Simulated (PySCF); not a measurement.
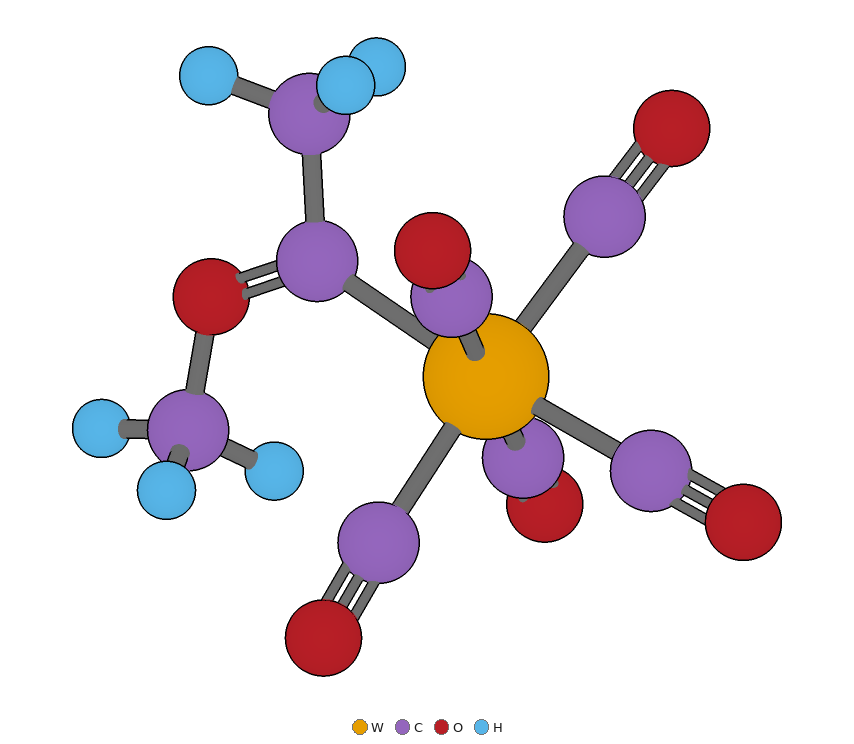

Source: calculation with PySCF.

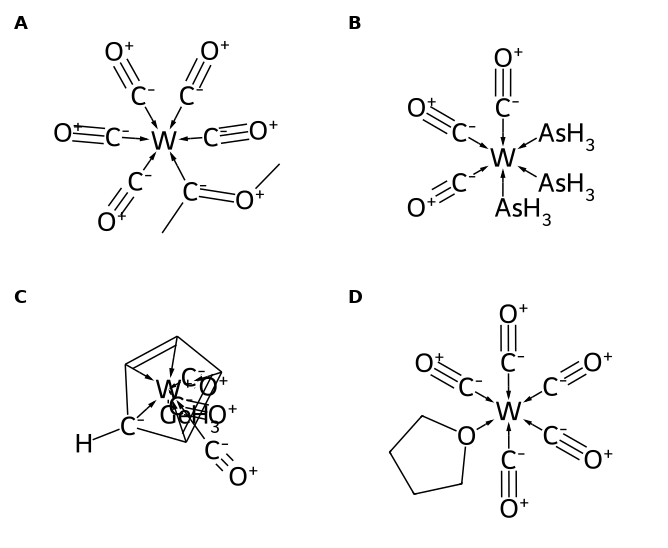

Which structural formula matches the 3D model?

Answer. A, `C/[O+]=[C-](/C)->[W](<-[C-]#[O+])(<-[C-]#[O+])(<-[C-]#[O+])(<-[C-]#[O+])<-[C-]#[O+]`.

Time and hardware: 4 timed runs behind this (inputs of 19 to 24 atoms) took 4.2 to 13 min of wall time each, on 2 threads of various AMD EPYC and Intel Xeon processors. The hosts were shared with other jobs.
